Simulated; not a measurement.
# 3-layer tetragonal SnO (AA) in a perpendicular field

Aim: how the 3-layer tetragonal SnO (AA) screens a field along its normal, and what the field does to its bands. A positive field points along +c.

Main program and level: unnamed code; plane-wave DFT, PBE-D3(BJ), built-in PAW, in the first sound run; inputs show where later runs differ.

## (1) Set-up

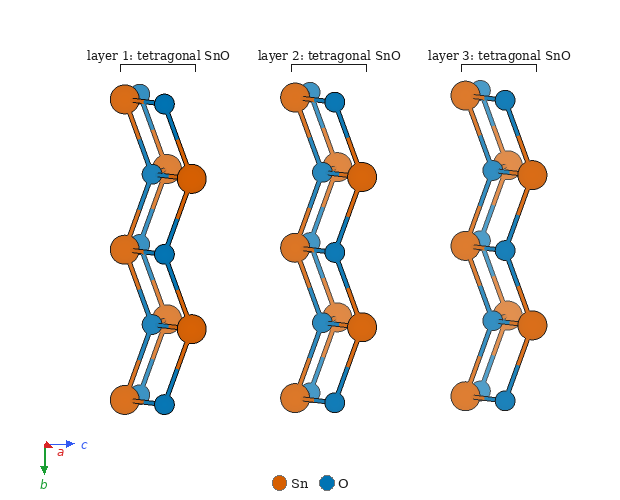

The cell as given, from the side, with the c axis across the page (tin orange, oxygen blue). 1×2×1 cells are drawn. Some periodic images of atoms are drawn too.

The cell holds 12 atoms: 6 Sn and 6 O. Cell: a = 3.850 Å, b = 3.850 Å, c = 51.443 Å, α = 90.0°, β = 90.0°, γ = 90.0°. Regions: layer 1: tetragonal SnO, 4 atoms (2 Sn and 2 O); layer 2: tetragonal SnO, 4 atoms (2 Sn and 2 O); layer 3: tetragonal SnO, 4 atoms (2 Sn and 2 O). Vacuum lies along c.

## (2) Relaxation

The starting cell is a guess, so the in-plane lattice and the atoms are relaxed first, with the slab cut off from its images along the normal.

input.yaml

```yaml
crystal:
  lattice:
    - [3.85, 0.0, 0.0]
    - [0.0, 3.85, 0.0]
    - [0.0, 0.0, 51.4426406866]
  atoms:
    - { symbol: Sn, position: [0.5, 0.0, 0.400446006] }
    - { symbol: O, position: [0.0, 0.0, 0.4141915441] }
    - { symbol: O, position: [0.5, 0.5, 0.4141915441] }
    - { symbol: Sn, position: [0.0, 0.5, 0.4279370823] }
    - { symbol: Sn, position: [0.5, 0.0, 0.4862544618] }
    - { symbol: O, position: [0.0, 0.0, 0.5] }
    - { symbol: O, position: [0.5, 0.5, 0.5] }
    - { symbol: Sn, position: [0.0, 0.5, 0.5137455382] }
    - { symbol: Sn, position: [0.5, 0.0, 0.5720629177] }
    - { symbol: O, position: [0.0, 0.0, 0.5858084559] }
    - { symbol: O, position: [0.5, 0.5, 0.5858084559] }
    - { symbol: Sn, position: [0.0, 0.5, 0.599553994] }
  periodic: [true, true, false]
kpoints:
  mp_grid: { grid: [8, 8, 1] }
hamiltonian:
  xc: pbe
  dispersion: d3bj
scf:
  occupations: { method: fermi_dirac, width: 0.05 }
  convergence: { dr2_threshold: 1.0e-09 }
relax:
  f_tol: 0.004
  max_steps: 90
  cell: {}
output:
  write_potential: true
  write_density: true
  volumetric_format: npy
```

Launch:

```bash
$ dft run input.yaml --threads 4 --pin off --max-ram 12288MiB --backend cpu --events-out ev --progress --plain --runs-dir out
```

Numbers of over 12 decimals in the logs are rounded to 6 here.

Log:

```text
Warning: relax.cell: scf.convergence.dr2_threshold = 1e-9 eV is looser than the 2.9285113632e-10 eV advised for a relaxation that steers and ends on the stress (1e-10 eV for each atom of the cell: 12, times the square of relax.cell.stress_2d_tol = 0.05 N/m over 20.2 Å (the atoms' height at the walk's start and 5 Å past either face), 2.470e-2 GPa, over a crystal's default 0.05). What an SCF threshold leaves in a stress goes as its square root, and in the free energy as the threshold itself, and one threshold admits the most on a small cell: [figures from the program's tests cut] Set scf.convergence.dr2_threshold to 2.9285113632e-10 eV or tighter. [rest of the remark cut]
Engine: dft, aarch64-unknown-linux-gnu
Pseudopotentials: kind: paw
Pseudopotential: Sn, paw, valence charge 14, recommended cutoff 420 eV (normal), Sn.paw
Pseudopotential: O, paw, valence charge 6, recommended cutoff 420 eV (normal), O.paw
Functional definition: PBE
  parameter kappa = 0.804
  parameter beta = 0.066725
  exchange = pbe_x(kappa = kappa, mu = beta*pi^2/3)
  correlation = pbe_c(beta = beta)
Crystal: 12 atoms, lattice volume = 762.509 Å³
Basis set: ecut = 420 eV, 15003 PW (Γ), exchange–correlation on 54×54×720 points (8 copies of the dense FFT grid, shifted against one another)
Bands: 72, of which v1, the nominal top of the filled ones, is band 60 counted from 1 (59 counted from 0)
Symmetry: 16 space group operations
Space group: P4/nmm (ITA 129), of the structure as read, at distance tolerance 9.1e-5 Å
k-points: 15 of 64
Non-local potential: Sn, projectors of the file, l = 0: 2, l = 1: 2, l = 2: 2, l = 3: 2
Non-local potential: O, projectors of the file, l = 0: 2, l = 1: 2, l = 2: 1
PAW form: soft (Blöchl's): semilocal exchange-correlation on the pseudo side does not see the compensation charge
PAW one-centre angular grid: Sn, 590 points (default); XC on 64 Gauss nodes
PAW one-centre angular grid: O, 110 points (default); XC on 64 Gauss nodes
Initial density: superposition of atomic densities (neutral atoms: chi_scale 0, normalization atom), corrected by the library's trained network
Initial wavefunctions: pseudopotential atomic-orbital guess
Functional: x = pbe(κ = 0.804, μ = 0.219515), c = pbe(β = 0.066725)
SCF iter   1: F=—  HF=-39541.787260 eV  |F-HF|=—  |Δ(HF+E_count)|=         —  Δρ=4.30e-3  dr2=1.89e-1  ethr=1.77e-3  ⟨swp⟩=13.5  Hψ=6842  notcnv=0  defer=20
preconditioner: auto → LDOS  [insulator: Δε(μ)=0.315 eV  Ē_g=18.954 eV  σ=0.050 eV  W_gap=0.81  n_scr=108 (ndim 8)  ℏωp=14.7 eV  f_vac=0.724  D(μ)=0.59/eV (n_scr^D=6)  ε∞_Penn≈1.6  β→1.0]
SCF iter   2: F=—  HF=-39541.902671 eV  |F-HF|=—  |Δ(HF+E_count)|=   1.15e-1  Δρ=5.41e-3  dr2=5.27e-1  ethr=1.58e-4  ⟨swp⟩=5.3  Hψ=3264  notcnv=0  defer=80
SCF iter   3: F=—  HF=-39541.786313 eV  |F-HF|=—  |Δ(HF+E_count)|=   1.16e-1  Δρ=1.54e-3  dr2=3.58e-2  ethr=1.58e-4  ⟨swp⟩=4.5  Hψ=2615  notcnv=0  defer=80
SCF iter   4: F=—  HF=-39541.777997 eV  |F-HF|=—  |Δ(HF+E_count)|=   8.32e-3  Δρ=3.99e-4  dr2=2.21e-3  ethr=2.99e-5  ⟨swp⟩=3.3  Hψ=2543  notcnv=0  defer=76
SCF iter   5: F=—  HF=-39541.777419 eV  |F-HF|=—  |Δ(HF+E_count)|=   5.77e-4  Δρ=5.34e-5  dr2=4.27e-5  ethr=1.84e-6  ⟨swp⟩=3.7  Hψ=2806  notcnv=0  defer=76
SCF iter   6: F=—  HF=-39541.777307 eV  |F-HF|=—  |Δ(HF+E_count)|=   1.13e-4  Δρ=2.29e-5  dr2=5.09e-6  ethr=3.56e-8  ⟨swp⟩=3.7  Hψ=2483  notcnv=0  defer=76
SCF iter   7: F=—  HF=-39541.776925 eV  |F-HF|=—  |Δ(HF+E_count)|=   3.81e-4  Δρ=7.38e-6  dr2=4.12e-7  ethr=4.24e-9  ⟨swp⟩=3.5  Hψ=2449  notcnv=0  defer=76
SCF iter   8: F=—  HF=-39541.776926 eV  |F-HF|=—  |Δ(HF+E_count)|=   3.00e-7  Δρ=1.66e-6  dr2=1.74e-8  ethr=3.44e-10  ⟨swp⟩=3.1  Hψ=2211  notcnv=0  defer=76
SCF iter   9: F=-39541.776926 eV  HF=-39541.776926 eV  |F-HF|=4.23e-9  |Δ(HF+E_count)|=   1.19e-7  Δρ=4.07e-7  dr2=9.20e-10  ethr=1.00e-12  ⟨swp⟩=12.4  Hψ=11141  notcnv=0
SCF 1 converged in 9 iterations: F = -39541.776926 eV  dr2 = 9.20e-10
  greatest PAW one-centre occupation: 0.996 electrons in one spin orbital (limit 2), on the Sn atom at site 11 (counted from 0), in its partial waves of l = 2
relax step   1: F+E_penalty+E_count = -39541.77692590 eV  Δ(F+E_penalty+E_count) = +0.000e0 eV  max|allowed force component| = 7.662e0 eV/Å  Δτ_max = 0.0000 Å  P = +64.315 N/m  Ω = 762.509 Å³  fix = [c, alpha, beta]  reactions: c +0.000 N/m  (9 SCF iters, accepted)
Crystal: 12 atoms, lattice volume = 784.913 Å³
Basis set: ecut = 420 eV, 15467 PW (Γ), exchange–correlation on 54×54×720 points (8 copies of the dense FFT grid, shifted against one another)
Initial density: handed on by an earlier stage of this run
Initial wavefunctions: those handed on with the density
iter 1 solved again at ethr=3.23e-4 eV; its pass at ethr=3.10e-3 eV (dr2=3.88e-1 eV) is discarded
SCF iter   1: F=—  HF=-39549.427180 eV  |F-HF|=—  |Δ(HF+E_count)|=         —  Δρ=8.76e-3  dr2=3.93e-1  ethr=3.23e-4  ⟨swp⟩=4.2  Hψ=7884  notcnv=0
preconditioner: auto → Resta (q_TF=auto, 1.995 Å⁻¹)  ε∞=1.6  [insulator: Δε(μ)=0.688 eV  Ē_g=18.417 eV  σ=0.050 eV  W_gap=1.00  n_scr=108 (ndim 8)  ℏωp=14.5 eV  f_vac=0.722  D(μ)=0.00/eV (n_scr^D=0)  ε∞_Penn≈1.6  vacuum switching on, ρ_ref=2.5e-2 e/Å³]
SCF iter   2: F=—  HF=-39549.341002 eV  |F-HF|=—  |Δ(HF+E_count)|=   8.62e-2  Δρ=3.74e-3  dr2=8.48e-2  ethr=3.23e-4  ⟨swp⟩=2.9  Hψ=1769  notcnv=0  defer=2
SCF iter   3: F=—  HF=-39549.342324 eV  |F-HF|=—  |Δ(HF+E_count)|=   1.32e-3  Δρ=2.48e-3  dr2=5.16e-2  ethr=7.07e-5  ⟨swp⟩=3.9  Hψ=2620  notcnv=0  defer=3
SCF iter   4: F=—  HF=-39549.333129 eV  |F-HF|=—  |Δ(HF+E_count)|=   9.20e-3  Δρ=6.29e-4  dr2=2.94e-3  ethr=4.30e-5  ⟨swp⟩=3.3  Hψ=2073  notcnv=0  defer=68
SCF iter   5: F=—  HF=-39549.333274 eV  |F-HF|=—  |Δ(HF+E_count)|=   1.45e-4  Δρ=3.98e-4  dr2=2.37e-3  ethr=2.45e-6  ⟨swp⟩=3.2  Hψ=2308  notcnv=0  defer=71
SCF iter   6: F=—  HF=-39549.332999 eV  |F-HF|=—  |Δ(HF+E_count)|=   2.75e-4  Δρ=1.04e-4  dr2=1.09e-4  ethr=1.97e-6  ⟨swp⟩=2.8  Hψ=1428  notcnv=0  defer=71
SCF iter   7: F=—  HF=-39549.333012 eV  |F-HF|=—  |Δ(HF+E_count)|=   1.31e-5  Δρ=3.46e-5  dr2=1.70e-5  ethr=9.04e-8  ⟨swp⟩=3.0  Hψ=2207  notcnv=0  defer=71
SCF iter   8: F=—  HF=-39549.332907 eV  |F-HF|=—  |Δ(HF+E_count)|=   1.05e-4  Δρ=1.62e-5  dr2=2.06e-6  ethr=1.42e-8  ⟨swp⟩=3.3  Hψ=2215  notcnv=0  defer=71
SCF iter   9: F=—  HF=-39549.332537 eV  |F-HF|=—  |Δ(HF+E_count)|=   3.70e-4  Δρ=3.63e-6  dr2=7.99e-8  ethr=1.71e-9  ⟨swp⟩=3.1  Hψ=2323  notcnv=0  defer=71
SCF iter  10: F=—  HF=-39549.332537 eV  |F-HF|=—  |Δ(HF+E_count)|=   6.01e-8  Δρ=1.16e-6  dr2=7.81e-9  ethr=6.66e-11  ⟨swp⟩=3.1  Hψ=2312  notcnv=0  defer=71
[...]
relax step   4: F+E_penalty+E_count = -39552.33257422 eV  Δ(F+E_penalty+E_count) = -2.455e-1 eV  max|allowed force component| = 2.112e-1 eV/Å  Δτ_max = 0.1941 Å  P = -0.859 N/m  Ω = 764.203 Å³  energy of the carried Pulay correction = -1.333e-3 eV  fix = [c, alpha, beta]  reactions: c +0.000 N/m  (11 SCF iters, accepted)
[...]
relax step   5: F+E_penalty+E_count = -39552.38653254 eV  Δ(F+E_penalty+E_count) = -5.396e-2 eV  max|allowed force component| = 8.528e-2 eV/Å  Δτ_max = 0.1947 Å  P = -1.322 N/m  Ω = 765.185 Å³  energy of the carried Pulay correction = -2.104e-3 eV  fix = [c, alpha, beta]  reactions: c +0.000 N/m  (11 SCF iters, accepted)
[...]
relax step   6: F+E_penalty+E_count = -39552.39915926 eV  Δ(F+E_penalty+E_count) = -1.263e-2 eV  max|allowed force component| = 5.506e-2 eV/Å  Δτ_max = 0.0569 Å  P = -0.895 N/m  Ω = 760.323 Å³  energy of the carried Pulay correction = +1.724e-3 eV  fix = [c, alpha, beta]  reactions: c +0.000 N/m  (10 SCF iters, accepted)
[...]
relax step   7: F+E_penalty+E_count = -39552.40558457 eV  Δ(F+E_penalty+E_count) = -6.425e-3 eV  max|allowed force component| = 3.076e-2 eV/Å  Δτ_max = 0.0139 Å  P = +0.160 N/m  Ω = 755.309 Å³  energy of the carried Pulay correction = +5.698e-3 eV  fix = [c, alpha, beta]  reactions: c +0.000 N/m  (10 SCF iters, accepted)
[...]
relax step   8: F+E_penalty+E_count = -39552.40543035 eV  Δ(F+E_penalty+E_count) = +1.542e-4 eV  max|allowed force component| = 4.920e-4 eV/Å  Δτ_max = 0.0060 Å  P = +0.000 N/m  Ω = 755.678 Å³  energy of the carried Pulay correction = +5.405e-3 eV  fix = [c, alpha, beta]  reactions: c +0.000 N/m  (9 SCF iters, accepted)
Initial wavefunctions: pseudopotential atomic-orbital guess (no wavefunctions were taken with the density)
iter 1 solved again at ethr=4.62e-7 eV; its pass at ethr=3.10e-3 eV (dr2=5.54e-4 eV) is discarded
SCF iter   1: F=—  HF=-39552.400692 eV  |F-HF|=—  |Δ(HF+E_count)|=         —  Δρ=3.19e-5  dr2=1.17e-6  ethr=4.62e-7  ⟨swp⟩=5.3  Hψ=9965  notcnv=0
preconditioner: auto → Resta (q_TF=auto, 2.008 Å⁻¹)  ε∞=1.7  [insulator: Δε(μ)=0.521 eV  Ē_g=17.809 eV  σ=0.050 eV  W_gap=0.99  n_scr=108 (ndim 8)  ℏωp=14.8 eV  f_vac=0.697  D(μ)=0.02/eV (n_scr^D=0)  ε∞_Penn≈1.7  vacuum switching on, ρ_ref=2.3e-2 e/Å³]
SCF iter   2: F=—  HF=-39552.400372 eV  |F-HF|=—  |Δ(HF+E_count)|=   3.19e-4  Δρ=1.61e-5  dr2=7.66e-7  ethr=9.73e-10  ⟨swp⟩=4.4  Hψ=3282  notcnv=0
SCF iter   3: F=—  HF=-39552.400373 eV  |F-HF|=—  |Δ(HF+E_count)|=   3.70e-7  Δρ=9.45e-6  dr2=2.20e-7  ethr=6.38e-10  ⟨swp⟩=2.5  Hψ=1574  notcnv=0
SCF iter   4: F=—  HF=-39552.400373 eV  |F-HF|=—  |Δ(HF+E_count)|=   1.23e-7  Δρ=7.96e-7  dr2=3.68e-9  ethr=1.83e-10  ⟨swp⟩=3.0  Hψ=1709  notcnv=0
SCF iter   5: F=-39552.400373 eV  HF=-39552.400373 eV  |F-HF|=8.73e-11  |Δ(HF+E_count)|=  8.15e-10  Δρ=4.53e-7  dr2=7.86e-10  ethr=1.00e-12  ⟨swp⟩=19.4  Hψ=9892  notcnv=0
SCF 9 converged in 5 iterations: F = -39552.400373 eV  dr2 = 7.86e-10
relax step   9: F+E_penalty+E_count = -39552.40037295 eV  Δ(F+E_penalty+E_count) = +5.057e-3 eV  max|allowed force component| = 8.915e-4 eV/Å  Δτ_max = 0.0000 Å  P = -0.048 N/m  Ω = 755.678 Å³  fix = [c, alpha, beta]  reactions: c +0.000 N/m  stress off target by 4.78e-2 N/m on what of the cell is left free  SCF on the basis re-selected at this cell (its energy is not comparable with the rows above)  (5 SCF iters)
basis re-selected at this cell: Δ(F+E_penalty+E_count) = +5.057e-3 eV, ΔP = -0.048 N/m vs the last step (what re-selecting the basis moved, of the pressure what is left beyond the Pulay correction that the steps carried, after the strain that the cell walked since its last selection, with what the two solves' SCF thresholds leave and, on support functions, any second-order correction that the steps lacked; it is no m [...]
WARN: The output density's exchange-correlation potential varies sharply where the density is thin. Do not read a vacuum level from v_tot or v_xc, or from such a field of the output density. On a cell that repeats whose density bears no net charge and no dipole along the vacuum's axis use v_es (v_loc + v_h of the components); under efield.dipole_correction with no amplitude use v_es + v_field, which holds any externa [...]
SCF converged after 5 iterations
Free energy (F): -39552.400373 eV
Harris-Foulkes:  -39552.400373 eV  (|F-HF|=8.73e-11)
Internal energy: -39552.399981 eV  (E = F + TS)
E sigma→0 (E₀):  -39552.400177 eV
Entropy (-TS):   -0.000392 eV (-0.033 meV/atom)
Fermi energy:    -4.012702 eV
--- Per-component energies (eV) ---
  E_band       = -2230.649397
  E_kinetic    = 2168.995111
  E_local      = -734082.333469  (includes V_loc(G=0)·N_el)
  E_nonlocal   = 95.780216
  E_hartree    = 366535.383862
  E_xc         = -2738.112828
  E_vxc        = -1140.553822  (∫ρ·V_xc dr)
  E_paw        = -25765.261679  (= ΣΔE_a)
  E_vpaw       = -2343.328536  (= ΣTr[D̂ρ^β])
  E_aug_tail   = 0.014377  (compensation charges beyond the density's cutoff)
  E_ewald      = 354235.519868
  E_disp       = -2.385440  (pairwise vdW)
  E_smearing   = -0.000392  (= −TS)
  E_closure    = 0.000000  (closes the sum)
  Σ components = -39552.400373   (vs F -39552.400373, Δ=0.00e0)
--- Forces (eV/Å), atoms counted from 1 ---
  atom   1  Sn     0.00000000     0.00000000    -0.00089150
  atom   2  O      0.00000000     0.00000000    -0.00048872
  atom   3  O      0.00000000     0.00000000    -0.00048872
  atom   4  Sn     0.00000000     0.00000000     0.00000314
  atom   5  Sn     0.00000000     0.00000000    -0.00073347
  atom   6  O      0.00000000     0.00000000     0.00000000
  atom   7  O      0.00000000     0.00000000     0.00000000
  atom   8  Sn     0.00000000     0.00000000     0.00073347
  atom   9  Sn     0.00000000     0.00000000    -0.00000314
  atom  10  O      0.00000000     0.00000000     0.00048872
  atom  11  O      0.00000000     0.00000000     0.00048872
  atom  12  Sn     0.00000000     0.00000000     0.00089150
  max |Σ_I F_I| component: 5.54e-17 eV/Å
--- 2D stress c σ (N/m, compression-positive) ---
       -0.047798       0.000000       0.000000
        0.000000      -0.047798       0.000000
        0.000000       0.000000       0.000000
  P = ½ c Tr σ = -0.0478 N/m
--- Band table (eV; the first three rows and the last of 15) ---
  k-point 0: bands = [... 56 lower, -7.1085, -5.8993, -4.9953, -4.3033, -2.3509, -2.3483, -2.2826, -2.0773, ... 8 higher]
  k-point 1: bands = [... 56 lower, -6.6831, -5.8426, -4.9066, -4.3031, -2.1919, -1.9902, -1.9510, -1.7680, ... 8 higher]
  k-point 2: bands = [... 56 lower, -6.2618, -5.7477, -5.0185, -4.7099, -2.4777, -1.8297, -1.3188, -1.3072, ... 8 higher]
  k-point 14: bands = [... 56 lower, -6.3155, -6.3155, -5.9341, -5.9341, -3.7825, -3.7825, -2.9062, -2.9062, ... 8 higher]
  the weakly bound empty levels are not read free of the cell's end (no_gap_told)
--- Relaxed structure (8 steps of the walk, 8 accepted, 1 SCFs on fresh bases) ---
  F+E_penalty+E_count = -39552.40037295 eV   max|allowed force component| = 8.915e-4 eV/Å   (the final SCF, on the basis selected at the relaxed cell)
  cell:  # Å, volume = 755.6776 Å³
    - [3.832716, 0, 0.0]
    - [0, 3.832716, 0.0]
    - [0.0, 0.0, 51.4426406866]
  atoms:
    - { symbol: Sn, position: [0.5, 0, 0.384185] }
    - { symbol: O, position: [0, 0, 0.406942] }
    - { symbol: O, position: [0.5, 0.5, 0.406942] }
    - { symbol: Sn, position: [0, 0.5, 0.429652] }
    - { symbol: Sn, position: [0.5, 0, 0.477450] }
    - { symbol: O, position: [0, 0, 0.5] }
    - { symbol: O, position: [0.5, 0.5, 0.5] }
    - { symbol: Sn, position: [0, 0.5, 0.522550] }
    - { symbol: Sn, position: [0.5, 0, 0.570348] }
    - { symbol: O, position: [0, 0, 0.593058] }
    - { symbol: O, position: [0.5, 0.5, 0.593058] }
    - { symbol: Sn, position: [0, 0.5, 0.615815] }
```

Elapsed: 2.7 min, on 4 threads of Arm Neoverse V1, shared host; peak memory 1.9 GiB; 11 min of CPU time.

The steps of the relaxation:

```tsv
step	energy less that of the first step (eV)	largest force component (eV/Å)	volume (Å³)
1	0.0000	7.6617	762.51
2	-7.5556	4.1125	784.91
3	-10.3101	1.0848	776.49
4	-10.5556	0.2112	764.20
5	-10.6096	0.0853	765.18
6	-10.6222	0.0551	760.32
7	-10.6287	0.0308	755.31
8	-10.6285	0.0005	755.68
9*	-10.6234	0.0009	755.68
```

Relaxation steps marked * repeat the geometry before them on a plane-wave basis chosen anew for their cell, so energy and pressure can jump there.

Forces are held to the 16 operations that the run works with; a distortion that breaks them can't arise in this run.

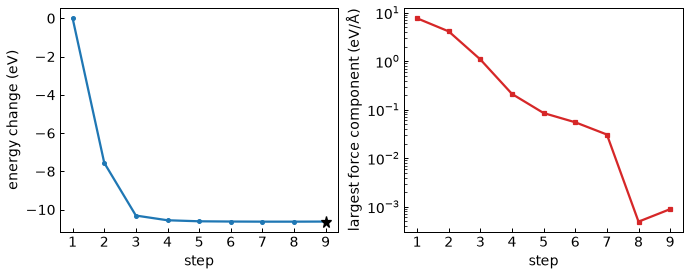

Energy and largest force along the relaxation. Stars mark steps on a basis chosen anew.

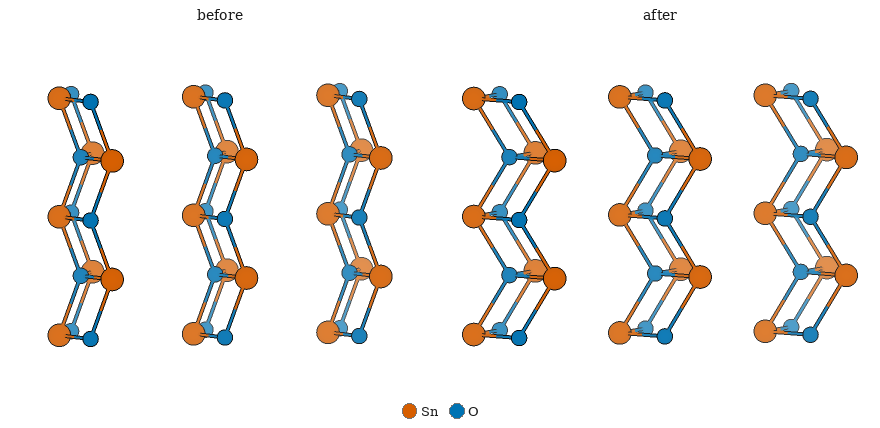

The structure before and after the relaxation, drawn at the same scale.

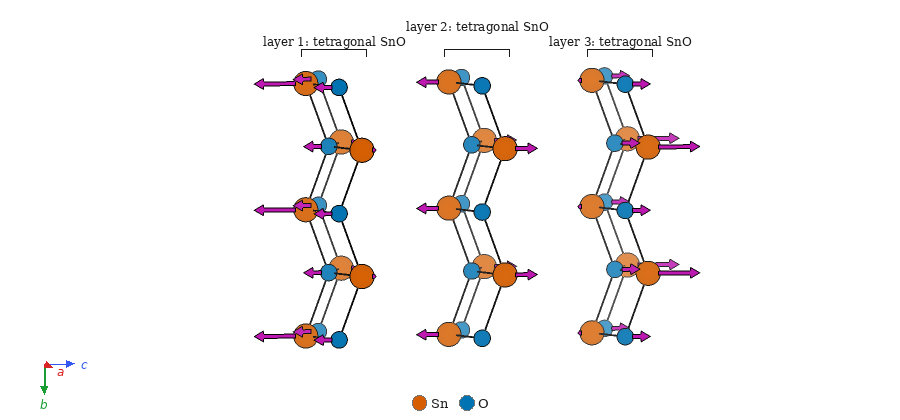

Displacements in the relaxation, exaggerated, measured against the changing cell; the longest in the cell stands for 0.84 Å. 1×2×1 cells are drawn. Some periodic images of atoms are drawn too.

```tsv
cell as run	before	after	change
a (Å)	3.850	3.833	-0.4 %
b (Å)	3.850	3.833	-0.4 %
```

The atoms that moved most (Å, along periodic axes as changes of fractional coordinates times the final cell, across vacuum about the mean position):

```tsv
atom	dx	dy	dz	length
Sn12	0.000	0.000	0.837	0.837
Sn1	0.000	0.000	-0.837	0.837
Sn8	0.000	0.000	0.453	0.453
Sn5	0.000	0.000	-0.453	0.453
O3	0.000	0.000	-0.373	0.373
O2	0.000	0.000	-0.373	0.373
O10	0.000	0.000	0.373	0.373
O11	0.000	0.000	0.373	0.373
```

This step gave:

```
energy at zero smearing : -39552.4002 eV
```

The lattice constant a goes from 3.850 to 3.833 Å.

(Part 1 of 4 ends here.)

[Logs are printed without paths, hosts, clocks, repeated set-up lines and the standing remarks that a program may print on its own settings, such as how far it seeks lower states.]

[Hosts, paths, dates, database ids (printed as entryN), source tags and the programs' standing remarks are cut or masked in the printed files.]

[Maps of the electrostatic potential energy from the program leave out the sawtooth potential of an applied field or a dipole correction, so their vacuum need not be flat; planar profiles and work functions include it.]
